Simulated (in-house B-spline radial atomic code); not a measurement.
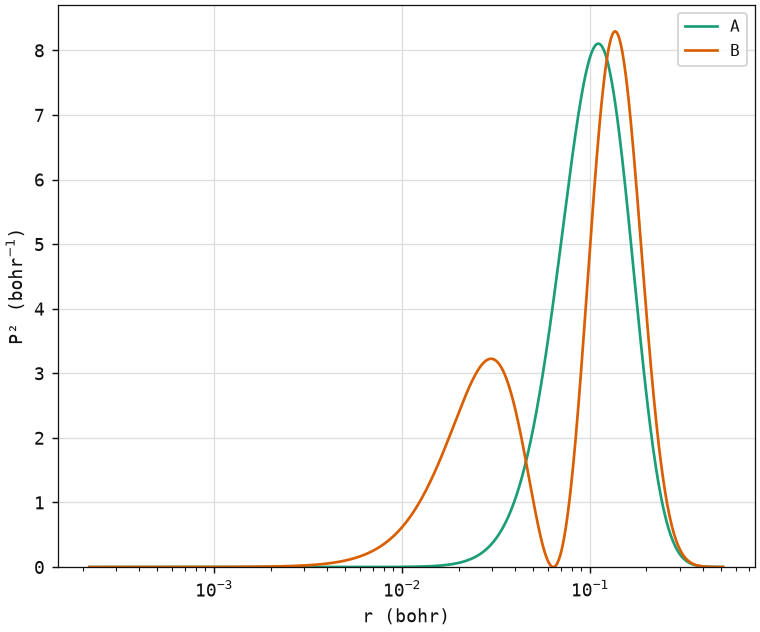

The uranium ion U⁶⁵⁺ in the configuration [Ar] 3d9 (high spin). All numbers are computed, not measured: scalar-relativistic (spin-free one-electron X2C) BLYP, spin-polarised, spherical fractional occupations, Fermi nucleus, basis-set limit (an in-house B-spline radial code). Radial functions and radii carry no picture-change correction.

```
Z = 92
electrons = 27.0
configuration = [Ar] 3d9
hamiltonian = x2c
method = b88,lyp
spin_polarised = True
nucleus = fermi
rms_radius = 5.8571
mass_number = 238
atomic_mass = 238.050786936
speed_of_light = 137.035999084
```

The plot shows the radial probability densities P² of 3p up and 3d up.

### Which curve belongs to which orbital?

A is 3d up; B is 3p up. 3d up: outer maximum at 0.111 bohr, ⟨r⟩ = 0.133 bohr, 0 nodes, eigenvalue −7561 eV; 3p up: outer maximum at 0.136 bohr, ⟨r⟩ = 0.146 bohr, 1 node, eigenvalue −8427 eV.

The calculation behind this needed 0.28 s of wall time on one thread (processor not recorded).
